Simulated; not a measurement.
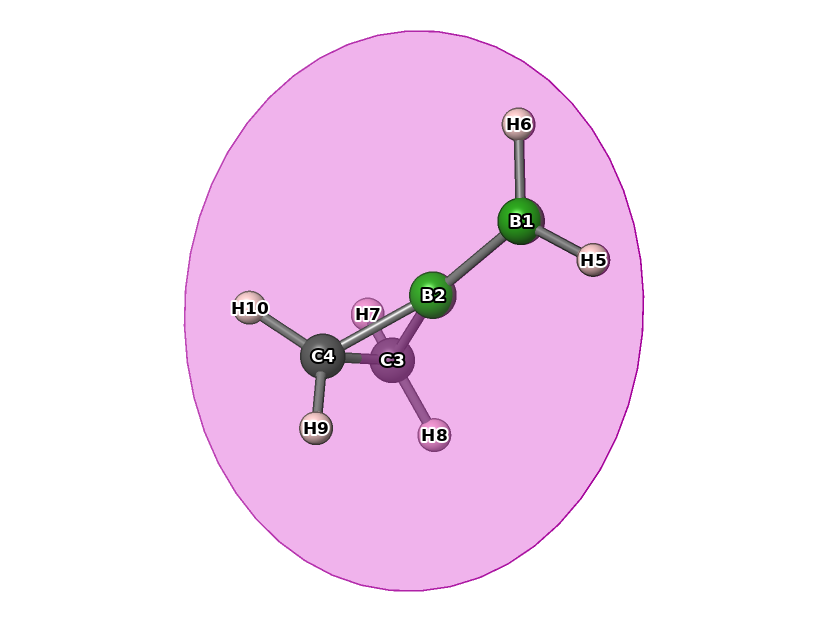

A disc through the centre of mass is drawn in. Distant atoms are faded towards the background colour. The geometry was computed by an optimisation with PBE0-D4/def2-TZVP.

Is the plane of the disc a mirror plane of the structure?

Yes. The reflection leaves B1, B2, H5, H6 in place and moves C3 ↔ C4; H7 ↔ H10; H8 ↔ H9. The point group is C2v.

Cost: the PBE0-D4/def2-TZVP relaxation behind this (10 atoms in its input) needed 15 s (wall time) on 2 threads of AMD EPYC 7B13. The host was shared, and the program was a development build.
